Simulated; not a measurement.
# Run report: Sn3O, geometry relaxation (part 1 of 3)

Sn3O (8 atoms in the cell), computed with DFT PBEsol, scalar-relativistic, plane waves, PAW, no spin polarisation.

Figures and captions count atoms from 1; the log counts them from 0 in places.

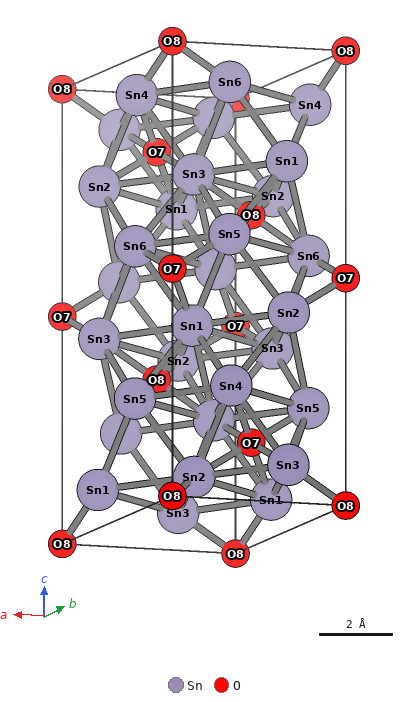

*The structure as given in the input (ball-and-stick view of the cell 3 times as large as that of the calculation, set on its symmetry axes, seen at an oblique angle; atoms are numbered from 1 in the order of the input). An atom can appear more than once, as a periodic image.*

Near neighbours in the periodic cell (some may lie outside the picture): Sn has 2 O at 1.94 Å and 12 Sn at 2.73 to 2.83 Å; O has 6 Sn at 1.94 Å.

Results in brief

```json
{"quantity": "outcome", "value": "converged"}
{"quantity": "space group (tolerance 0.01 Å)", "value": "R-3c (167)"}
{"quantity": "electrons treated", "value": "96"}
{"quantity": "free energy", "value": "−36817.4328 eV"}
{"quantity": "Fermi energy", "value": "11.148 eV"}
{"quantity": "gap on the k-point mesh", "value": "none (metallic)"}
{"quantity": "pressure", "value": "0.14 GPa"}
{"quantity": "final volume", "value": "171.07 Å³"}
{"quantity": "largest force (length of the vector) at the end", "value": "0.003 eV/Å"}
{"quantity": "final cell", "value": "a = 6.575 Å, b = 6.575 Å, c = 6.575 Å, α = 53.63°, β = 53.63°, γ = 53.63°"}
{"quantity": "hardware", "value": "4 threads of Intel Xeon (Granite Rapids), 32 GiB of memory available, shared host"}
{"quantity": "wall time", "value": "23 s (CPU time 84 s)"}
{"quantity": "peak memory", "value": "0.8 GiB"}
```

Input
```yaml
crystal:
  lattice:
    - [2.4032535514, 1.3875190848, 4.4376624365]
    - [-2.4032535514, 1.3875190848, 4.4376624365]
    - [0.0, -2.7750381696, 4.4376624365]
  atoms:
    - { symbol: Sn, position: [0.09, 0.41, 0.75] }
    - { symbol: Sn, position: [0.75, 0.09, 0.41] }
    - { symbol: Sn, position: [0.41, 0.75, 0.09] }
    - { symbol: Sn, position: [0.91, 0.59, 0.25] }
    - { symbol: Sn, position: [0.25, 0.91, 0.59] }
    - { symbol: Sn, position: [0.59, 0.25, 0.91] }
    - { symbol: O, position: [0.5, 0.5, 0.5] }
    - { symbol: O, position: [0.0, 0.0, 0.0] }
basis:
  ecutwfc: 420
kpoints:
  mp_grid: { grid: [6, 6, 6] }
hamiltonian:
  xc: pbesol
scf:
  occupations: { method: gaussian, width: 0.1 }
output:
  forces: true
  stress: true
  eigenvalues: true
relax:
  adjacent_minimum: "off"
  f_tol: 0.05
  max_steps: 80
  cell: { stress_tol: 0.5 }
```

Run as:
```bash
dft run input.yaml --threads 4 --pin off --max-ram 12288MiB --backend cpu --events-out ev --progress --plain --runs-dir out
```

What the program printed
```
Engine: dft, x86_64-unknown-linux-gnu
Pseudopotentials: kind: paw
Pseudopotential: Sn, paw, valence charge 14, recommended cutoff 420 eV (normal), Sn.paw
Pseudopotential: O, paw, valence charge 6, recommended cutoff 420 eV (normal), O.paw
Functional definition: PBEsol
  exchange = pbesol_x
  correlation = pbesol_c
Crystal: 8 atoms, lattice volume = 88.786 Å³
Basis set: ecut = 420 eV, 1725 PW (Γ), exchange–correlation on 72×72×72 points (8 copies of the dense FFT grid, shifted against one another)
Bands: 58, of which v1, the nominal top of the filled ones, is band 48 counted from 1 (47 counted from 0)
Symmetry: 12 space group operations
Space group: R-3c (ITA 167), of the structure as read, at distance tolerance 4.5e-5 Å
k-points: 32 of 216
Non-local potential: Sn, projectors of the file, l = 0: 2, l = 1: 2, l = 2: 2, l = 3: 2
Non-local potential: O, projectors of the file, l = 0: 2, l = 1: 2, l = 2: 1
PAW form: soft (Blöchl's): semilocal exchange-correlation on the pseudo side does not see the compensation charge
PAW frozen core: Sn, regenerated for the run's functional, and the local potential with it (the file was generated under x = pbe(κ = 0.804, μ = 0.2195149727645171), c = pbe(β = 0.06672455060314922))
PAW frozen core: O, regenerated for the run's functional, and the local potential with it (the file was generated under x = pbe(κ = 0.804, μ = 0.2195149727645171), c = pbe(β = 0.06672455060314922))
PAW one-centre angular grid: Sn, 590 points (default); XC on 64 Gauss nodes
PAW one-centre angular grid: O, 110 points (default); XC on 64 Gauss nodes
Initial density: superposition of atomic densities (neutral atoms: chi_scale 0, normalization atom), corrected by the library's trained network
Initial wavefunctions: pseudopotential atomic-orbital guess
Functional: x = pbesol(κ = 0.804, μ = 0.12345679012345678), c = pbesol(β = 0.046)
SCF iter   1: F=—  HF=-36785.901019 eV  |F-HF|=—  |Δ(HF+E_count)|=         —  Δρ=1.57e-2  dr2=1.50e-1  ethr=1.77e-3  ⟨swp⟩=10.1  Hψ=10186  notcnv=0  defer=21
preconditioner: auto → Kerker (q_TF=auto, 2.764 Å⁻¹)  [metal: Δε(μ)=0.008 eV  Ē_g=22.013 eV  σ=0.100 eV  W_gap=0.05  n_scr=26 (ndim 8)  ℏωp=38.6 eV  f_vac=0.000  D(μ)=3.80/eV (n_scr^D=26)]
SCF iter   2: F=—  HF=-36785.863875 eV  |F-HF|=—  |Δ(HF+E_count)|=   3.71e-2  Δρ=8.86e-3  dr2=4.84e-2  ethr=1.56e-4  ⟨swp⟩=2.5  Hψ=2641  notcnv=0  defer=36
SCF iter   3: F=—  HF=-36785.845253 eV  |F-HF|=—  |Δ(HF+E_count)|=   1.86e-2  Δρ=2.08e-3  dr2=3.90e-3  ethr=5.04e-5  ⟨swp⟩=2.9  Hψ=3264  notcnv=0  defer=36
SCF iter   4: F=—  HF=-36785.844070 eV  |F-HF|=—  |Δ(HF+E_count)|=   1.18e-3  Δρ=7.03e-4  dr2=2.61e-4  ethr=4.07e-6  ⟨swp⟩=2.1  Hψ=3212  notcnv=0  defer=36
SCF iter   5: F=—  HF=-36785.844005 eV  |F-HF|=—  |Δ(HF+E_count)|=   6.48e-5  Δρ=1.94e-4  dr2=1.98e-5  ethr=2.72e-7  ⟨swp⟩=2.7  Hψ=3277  notcnv=0  defer=36
SCF iter   6: F=—  HF=-36785.844007 eV  |F-HF|=—  |Δ(HF+E_count)|=   1.64e-6  Δρ=1.96e-5  dr2=2.49e-7  ethr=2.06e-8  ⟨swp⟩=3.3  Hψ=3563  notcnv=0  defer=36
SCF iter   7: F=-36785.844007 eV  HF=-36785.844007 eV  |F-HF|=2.12e-8  |Δ(HF+E_count)|=   2.58e-8  Δρ=4.90e-6  dr2=2.53e-8  ethr=1.04e-10  ⟨swp⟩=14.9  Hψ=10296  notcnv=0
SCF 1 converged in 7 iterations: F = -36785.844007 eV  dr2 = 2.53e-8
  greatest PAW one-centre occupation: 0.996 electrons in one spin orbital (limit 2), on the Sn atom at site 5 (counted from 0), in its partial waves of l = 2
relax step   1: F+E_penalty+E_count = -36785.84400671 eV  Δ(F+E_penalty+E_count) = +0.000e0 eV  max|allowed force component| = 5.868e0 eV/Å  Δτ_max = 0.0000 Å  P = +216.222 GPa  Ω = 88.786 Å³  (7 SCF iters, dr2 threshold 1.00e-7 eV, accepted)
Crystal: 8 atoms, lattice volume = 101.574 Å³
Basis set: ecut = 420 eV, 1989 PW (Γ), exchange–correlation on 72×72×72 points (8 copies of the dense FFT grid, shifted against one another)
Initial density: handed on by an earlier stage of this run
Initial wavefunctions: those handed on with the density
iter 1 solved again at ethr=4.77e-4 eV; its pass at ethr=3.10e-3 eV (dr2=4.58e-1 eV) is discarded
SCF iter   1: F=—  HF=-36800.094096 eV  |F-HF|=—  |Δ(HF+E_count)|=         —  Δρ=2.69e-2  dr2=4.62e-1  ethr=4.77e-4  ⟨swp⟩=1.9  Hψ=11281  notcnv=0
preconditioner: auto → Kerker (q_TF=auto, 2.703 Å⁻¹)  [metal: Δε(μ)=0.027 eV  Ē_g=21.142 eV  σ=0.100 eV  W_gap=0.15  n_scr=34 (ndim 8)  ℏωp=36.1 eV  f_vac=0.000  D(μ)=4.52/eV (n_scr^D=34)]
SCF iter   2: F=—  HF=-36799.987957 eV  |F-HF|=—  |Δ(HF+E_count)|=   1.06e-1  Δρ=7.05e-3  dr2=6.48e-2  ethr=4.77e-4  ⟨swp⟩=2.1  Hψ=3712  notcnv=0
SCF iter   3: F=—  HF=-36799.979217 eV  |F-HF|=—  |Δ(HF+E_count)|=   8.74e-3  Δρ=4.62e-3  dr2=2.86e-2  ethr=6.75e-5  ⟨swp⟩=1.0  Hψ=1946  notcnv=0  defer=1
SCF iter   4: F=—  HF=-36799.969859 eV  |F-HF|=—  |Δ(HF+E_count)|=   9.36e-3  Δρ=5.23e-4  dr2=1.93e-4  ethr=2.98e-5  ⟨swp⟩=2.7  Hψ=3029  notcnv=0  defer=1
SCF iter   5: F=—  HF=-36799.969866 eV  |F-HF|=—  |Δ(HF+E_count)|=   7.35e-6  Δρ=1.48e-4  dr2=1.67e-5  ethr=2.01e-7  ⟨swp⟩=2.0  Hψ=2735  notcnv=0  defer=1
SCF iter   6: F=—  HF=-36799.969860 eV  |F-HF|=—  |Δ(HF+E_count)|=   6.22e-6  Δρ=2.89e-5  dr2=8.14e-7  ethr=1.74e-8  ⟨swp⟩=2.0  Hψ=3295  notcnv=0  defer=1
SCF iter   7: F=-36799.969860 eV  HF=-36799.969860 eV  |F-HF|=1.33e-8  |Δ(HF+E_count)|=   1.05e-8  Δρ=6.70e-6  dr2=3.82e-8  ethr=8.33e-10  ⟨swp⟩=9.5  Hψ=7873  notcnv=0
SCF 2 converged in 7 iterations: F = -36799.969860 eV  dr2 = 3.82e-8
  greatest PAW one-centre occupation: 0.994 electrons in one spin orbital (limit 2), on the Sn atom at site 5 (counted from 0), in its partial waves of l = 2
relax step   2: F+E_penalty+E_count = -36799.96985972 eV  Δ(F+E_penalty+E_count) = -1.413e1 eV  max|allowed force component| = 3.490e0 eV/Å  Δτ_max = 0.0325 Å  P = +124.490 GPa  Ω = 101.574 Å³  energy of the carried Pulay correction = -5.757e-2 eV  (7 SCF iters, dr2 threshold 8.00e-7 eV, accepted)
Crystal: 8 atoms, lattice volume = 115.842 Å³
Basis set: ecut = 420 eV, 2237 PW (Γ), exchange–correlation on 72×72×72 points (8 copies of the dense FFT grid, shifted against one another)
iter 1 solved again at ethr=3.12e-4 eV; its pass at ethr=3.10e-3 eV (dr2=3.00e-1 eV) is discarded
SCF iter   1: F=—  HF=-36808.904259 eV  |F-HF|=—  |Δ(HF+E_count)|=         —  Δρ=2.03e-2  dr2=3.03e-1  ethr=3.12e-4  ⟨swp⟩=1.8  Hψ=11147  notcnv=0
preconditioner: auto → Kerker (q_TF=auto, 2.644 Å⁻¹)  [metal: Δε(μ)=0.010 eV  Ē_g=20.230 eV  σ=0.100 eV  W_gap=0.06  n_scr=34 (ndim 8)  ℏωp=33.8 eV  f_vac=0.000  D(μ)=4.44/eV (n_scr^D=34)]
SCF iter   2: F=—  HF=-36808.843307 eV  |F-HF|=—  |Δ(HF+E_count)|=   6.10e-2  Δρ=8.98e-3  dr2=6.83e-2  ethr=3.12e-4  ⟨swp⟩=2.0  Hψ=2510  notcnv=0
SCF iter   3: F=—  HF=-36808.825562 eV  |F-HF|=—  |Δ(HF+E_count)|=   1.77e-2  Δρ=1.91e-3  dr2=6.23e-3  ethr=7.11e-5  ⟨swp⟩=2.0  Hψ=3530  notcnv=0
SCF iter   4: F=—  HF=-36808.823746 eV  |F-HF|=—  |Δ(HF+E_count)|=   1.82e-3  Δρ=3.04e-4  dr2=9.08e-5  ethr=6.49e-6  ⟨swp⟩=2.0  Hψ=2187  notcnv=0
SCF iter   5: F=—  HF=-36808.823716 eV  |F-HF|=—  |Δ(HF+E_count)|=   3.02e-5  Δρ=8.14e-5  dr2=9.58e-6  ethr=9.46e-8  ⟨swp⟩=2.0  Hψ=3399  notcnv=0
SCF iter   6: F=-36808.823712 eV  HF=-36808.823712 eV  |F-HF|=5.61e-7  |Δ(HF+E_count)|=   3.45e-6  Δρ=2.27e-5  dr2=7.70e-7  ethr=8.33e-10  ⟨swp⟩=6.1  Hψ=9111  notcnv=0
SCF 3 converged in 6 iterations: F = -36808.823712 eV  dr2 = 7.70e-7
  greatest PAW one-centre occupation: 0.993 electrons in one spin orbital (limit 2), on the Sn atom at site 3 (counted from 0), in its partial waves of l = 2
relax step   3: F+E_penalty+E_count = -36808.82371172 eV  Δ(F+E_penalty+E_count) = -8.854e0 eV  max|allowed force component| = 1.795e0 eV/Å  Δτ_max = 0.0387 Å  P = +66.473 GPa  Ω = 115.842 Å³  energy of the carried Pulay correction = -1.134e-1 eV  (6 SCF iters, dr2 threshold 8.00e-7 eV, accepted)
Crystal: 8 atoms, lattice volume = 132.188 Å³
Basis set: ecut = 420 eV, 2555 PW (Γ), exchange–correlation on 72×72×72 points (8 copies of the dense FFT grid, shifted against one another)
iter 1 solved again at ethr=1.68e-4 eV; its pass at ethr=3.10e-3 eV (dr2=1.61e-1 eV) is discarded
SCF iter   1: F=—  HF=-36813.760972 eV  |F-HF|=—  |Δ(HF+E_count)|=         —  Δρ=1.38e-2  dr2=1.64e-1  ethr=1.68e-4  ⟨swp⟩=1.5  Hψ=11030  notcnv=0
preconditioner: auto → Kerker (q_TF=auto, 2.587 Å⁻¹)  [metal: Δε(μ)=0.023 eV  Ē_g=19.457 eV  σ=0.100 eV  W_gap=0.13  n_scr=34 (ndim 8)  ℏωp=31.6 eV  f_vac=0.000  D(μ)=4.74/eV (n_scr^D=34)]
SCF iter   2: F=—  HF=-36813.726243 eV  |F-HF|=—  |Δ(HF+E_count)|=   3.47e-2  Δρ=6.50e-3  dr2=5.08e-2  ethr=1.68e-4  ⟨swp⟩=2.0  Hψ=2155  notcnv=0
SCF iter   3: F=—  HF=-36813.711222 eV  |F-HF|=—  |Δ(HF+E_count)|=   1.50e-2  Δρ=1.50e-3  dr2=6.54e-3  ethr=5.29e-5  ⟨swp⟩=2.0  Hψ=2440  notcnv=0
SCF iter   4: F=—  HF=-36813.709537 eV  |F-HF|=—  |Δ(HF+E_count)|=   1.69e-3  Δρ=4.20e-4  dr2=1.29e-4  ethr=6.82e-6  ⟨swp⟩=2.0  Hψ=2167  notcnv=0
SCF iter   5: F=—  HF=-36813.709468 eV  |F-HF|=—  |Δ(HF+E_count)|=   6.91e-5  Δρ=1.11e-4  dr2=1.24e-5  ethr=1.34e-7  ⟨swp⟩=2.0  Hψ=3398  notcnv=0
SCF iter   6: F=—  HF=-36813.709465 eV  |F-HF|=—  |Δ(HF+E_count)|=   2.41e-6  Δρ=3.96e-5  dr2=2.04e-6  ethr=1.29e-8  ⟨swp⟩=3.0  Hψ=3760  notcnv=0
SCF iter   7: F=-36813.709465 eV  HF=-36813.709465 eV  |F-HF|=1.61e-8  |Δ(HF+E_count)|=   3.36e-7  Δρ=5.36e-6  dr2=4.08e-8  ethr=8.33e-10  ⟨swp⟩=7.2  Hψ=7248  notcnv=0
SCF 4 converged in 7 iterations: F = -36813.709465 eV  dr2 = 4.08e-8
relax step   4: F+E_penalty+E_count = -36813.70946479 eV  Δ(F+E_penalty+E_count) = -4.886e0 eV  max|allowed force component| = 7.414e-1 eV/Å  Δτ_max = 0.0329 Å  P = +28.509 GPa  Ω = 132.188 Å³  energy of the carried Pulay correction = -1.686e-1 eV  (7 SCF iters, dr2 threshold 8.00e-7 eV, accepted)
Crystal: 8 atoms, lattice volume = 150.148 Å³
Basis set: ecut = 420 eV, 2963 PW (Γ), exchange–correlation on 72×72×72 points (8 copies of the dense FFT grid, shifted against one another)
iter 1 solved again at ethr=1.17e-4 eV; its pass at ethr=3.10e-3 eV (dr2=1.13e-1 eV) is discarded
SCF iter   1: F=—  HF=-36815.438524 eV  |F-HF|=—  |Δ(HF+E_count)|=         —  Δρ=9.11e-3  dr2=1.15e-1  ethr=1.17e-4  ⟨swp⟩=1.4  Hψ=10648  notcnv=0
preconditioner: auto → Kerker (q_TF=auto, 2.532 Å⁻¹)  [metal: Δε(μ)=0.043 eV  Ē_g=18.840 eV  σ=0.100 eV  W_gap=0.23  n_scr=46 (ndim 8)  ℏωp=29.7 eV  f_vac=0.000  D(μ)=4.55/eV (n_scr^D=26)]
SCF iter   2: F=—  HF=-36815.414434 eV  |F-HF|=—  |Δ(HF+E_count)|=   2.41e-2  Δρ=4.82e-3  dr2=5.30e-2  ethr=1.17e-4  ⟨swp⟩=1.0  Hψ=1856  notcnv=0
SCF iter   3: F=—  HF=-36815.397668 eV  |F-HF|=—  |Δ(HF+E_count)|=   1.68e-2  Δρ=1.15e-3  dr2=5.32e-3  ethr=5.52e-5  ⟨swp⟩=2.0  Hψ=2437  notcnv=0
SCF iter   4: F=—  HF=-36815.396445 eV  |F-HF|=—  |Δ(HF+E_count)|=   1.22e-3  Δρ=3.74e-4  dr2=1.39e-4  ethr=5.54e-6  ⟨swp⟩=2.4  Hψ=2681  notcnv=0
SCF iter   5: F=—  HF=-36815.396376 eV  |F-HF|=—  |Δ(HF+E_count)|=   6.87e-5  Δρ=1.25e-4  dr2=1.84e-5  ethr=1.45e-7  ⟨swp⟩=2.0  Hψ=3369  notcnv=0
SCF iter   6: F=—  HF=-36815.396375 eV  |F-HF|=—  |Δ(HF+E_count)|=   1.56e-6  Δρ=2.81e-5  dr2=1.04e-6  ethr=1.91e-8  ⟨swp⟩=2.9  Hψ=3498  notcnv=0
SCF iter   7: F=-36815.396374 eV  HF=-36815.396375 eV  |F-HF|=2.72e-8  |Δ(HF+E_count)|=   1.21e-7  Δρ=6.46e-6  dr2=8.02e-8  ethr=8.33e-10  ⟨swp⟩=6.7  Hψ=6822  notcnv=0
SCF 5 converged in 7 iterations: F = -36815.396374 eV  dr2 = 8.02e-8
  greatest PAW one-centre occupation: 0.994 electrons in one spin orbital (limit 2), on the Sn atom at site 3 (counted from 0), in its partial waves of l = 2
relax step   5: F+E_penalty+E_count = -36815.39637449 eV  Δ(F+E_penalty+E_count) = -1.687e0 eV  max|allowed force component| = 1.545e-1 eV/Å  Δτ_max = 0.0228 Å  P = +3.046 GPa  Ω = 150.148 Å³  energy of the carried Pulay correction = -2.209e-1 eV  (7 SCF iters, dr2 threshold 8.00e-7 eV, accepted)
Crystal: 8 atoms, lattice volume = 152.594 Å³
Basis set: ecut = 420 eV, 2993 PW (Γ), exchange–correlation on 72×72×72 points (8 copies of the dense FFT grid, shifted against one another)
iter 1 solved again at ethr=2.52e-6 eV; its pass at ethr=3.10e-3 eV (dr2=2.42e-3 eV) is discarded
SCF iter   1: F=—  HF=-36815.422528 eV  |F-HF|=—  |Δ(HF+E_count)|=         —  Δρ=1.46e-3  dr2=1.92e-3  ethr=2.52e-6  ⟨swp⟩=2.8  Hψ=9939  notcnv=0
preconditioner: auto → Kerker (q_TF=auto, 2.525 Å⁻¹)  [metal: Δε(μ)=0.071 eV  Ē_g=18.751 eV  σ=0.100 eV  W_gap=0.38  n_scr=46 (ndim 8)  ℏωp=29.5 eV  f_vac=0.000  D(μ)=4.15/eV (n_scr^D=26)]
SCF iter   2: F=—  HF=-36815.422086 eV  |F-HF|=—  |Δ(HF+E_count)|=   4.42e-4  Δρ=7.07e-4  dr2=6.65e-4  ethr=2.00e-6  ⟨swp⟩=2.0  Hψ=2101  notcnv=0
SCF iter   3: F=—  HF=-36815.421874 eV  |F-HF|=—  |Δ(HF+E_count)|=   2.12e-4  Δρ=1.65e-4  dr2=9.83e-5  ethr=6.93e-7  ⟨swp⟩=2.0  Hψ=2430  notcnv=0
SCF iter   4: F=—  HF=-36815.421850 eV  |F-HF|=—  |Δ(HF+E_count)|=   2.35e-5  Δρ=4.55e-5  dr2=2.41e-6  ethr=1.02e-7  ⟨swp⟩=2.2  Hψ=2504  notcnv=0
iter 5 did not close the SCF: its close was put off for the readings that it lacked (scf_convergence_deferred on its scf_iter line)
SCF iter   5: F=-36815.421849 eV  HF=-36815.421849 eV  |F-HF|=4.87e-8  |Δ(HF+E_count)|=   1.29e-6  Δρ=1.53e-5  dr2=2.58e-7  ethr=2.51e-9  ⟨swp⟩=2.0  Hψ=3398  notcnv=0
SCF iter   6: F=-36815.421849 eV  HF=-36815.421849 eV  |F-HF|=8.53e-9  |Δ(HF+E_count)|=   1.74e-8  Δρ=3.06e-6  dr2=1.62e-8  ethr=2.68e-10  ⟨swp⟩=2.1  Hψ=6450  notcnv=0
SCF 6 converged in 6 iterations: F = -36815.421849 eV  dr2 = 1.62e-8
relax step   6: F+E_penalty+E_count = -36815.42184906 eV  Δ(F+E_penalty+E_count) = -2.547e-2 eV  max|allowed force component| = 6.396e-2 eV/Å  Δτ_max = 0.0088 Å  P = +0.173 GPa  Ω = 152.594 Å³  energy of the carried Pulay correction = -2.275e-1 eV  (6 SCF iters, dr2 threshold 8.00e-7 eV, accepted)
Crystal: 8 atoms, lattice volume = 152.788 Å³
iter 1 solved again at ethr=3.55e-7 eV; its pass at ethr=3.10e-3 eV (dr2=3.41e-4 eV) is discarded
```
